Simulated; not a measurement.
# Li on Ta(100): the work function

The potential energy of an electron, averaged over planes parallel to the surface, for a clean slab of Ta(100) and one with Li on its upper face (LDA). Zero is each slab's Fermi level.

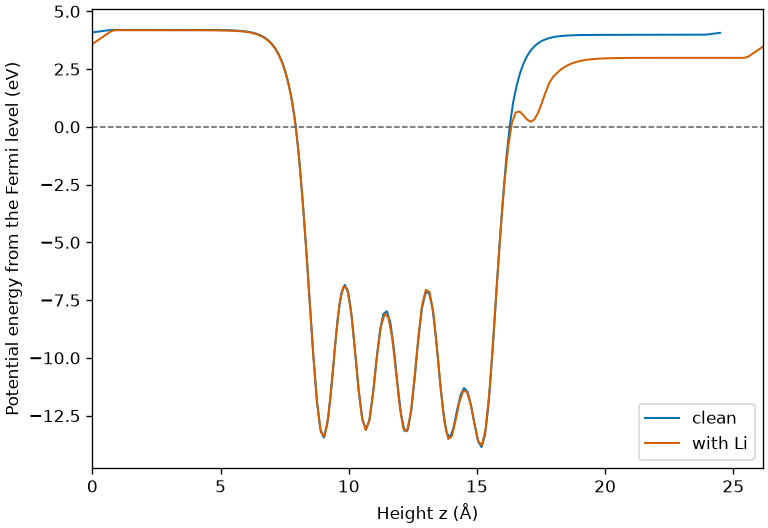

There is one Li atom to 21.9 Å² of surface. Li lowers the work function of the covered face from 3.98 to 2.99 eV; the bare lower face of the same slab stays at 4.18 eV. A drop means that the layer carries a dipole with its positive end outwards, of 0.12 e Å for each adsorbate. The slopes at the cell's edges are the counter-step of the dipole correction.

Unless a measurement is named, the values are calculated.

Run times and hardware (LDA, cutoff 420 eV), all on 8 threads of Arm Neoverse V2, shared host:

| run | formula | atoms | k-mesh | wall time |
| --- | --- | --- | --- | --- |
| relaxation of atoms | Ta | 5 | 9×9×1 | 9.1 s |
| relaxation of atoms and DOS | LiTa10 | 22 | 5×5×1 | 1.9 min |
